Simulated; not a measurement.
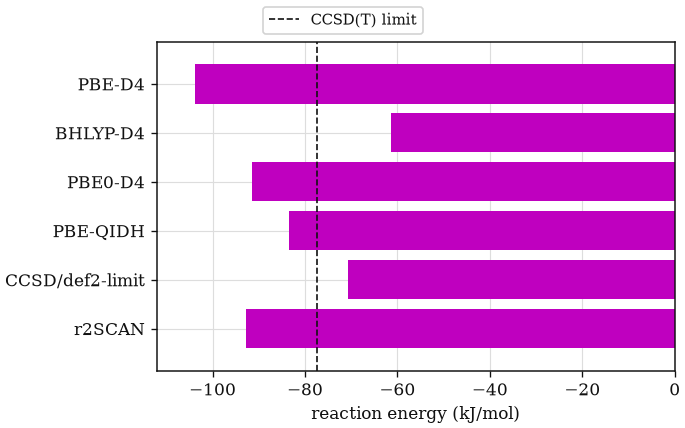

Electronic reaction energy of CH₇AlOSi ([CH3][AlH][O][SiH3]) + Cl ([Cl]) [doublet] → CH₆AlOSi ([CH3][Al][O][SiH3]) [doublet] + HCl (Cl) (SMILES in brackets) at several levels (functionals in def2-TZVPP unless a basis is named), isolated molecules at PBE0-D4 triple-zeta geometries, minima by their frequencies, no zero-point or thermal terms. The line is frozen-core CCSD(T) at the basis limit (MP2 extrapolated from triple and quadruple zeta, plus CCSD(T) less MP2 in a smaller set). PBE-QIDH holds a correlation term that converges slowly with the basis, so part of the distance to the limit is basis error. No dispersion term is added to PBE-QIDH and r2SCAN. The limit lies 5.6 kJ/mol from CCSD(T)/def2-TZVPP, so the line itself is uncertain by a part of that.

> What do zero-point energy and temperature add?

Zero-point change −1.4 kJ/mol; at 298.15 K and 1 bar the CCSD(T) limit plus thermal terms gives an enthalpy of reaction of −77.3 and a free energy of −80.6 kJ/mol (harmonic PBE0-D4 modes, ideal gas).

> What range do the values span, the line included?

From −103.8 kJ/mol (PBE-D4) to −61.3 kJ/mol (BHLYP-D4).

Note: one conformer of each flexible molecule.
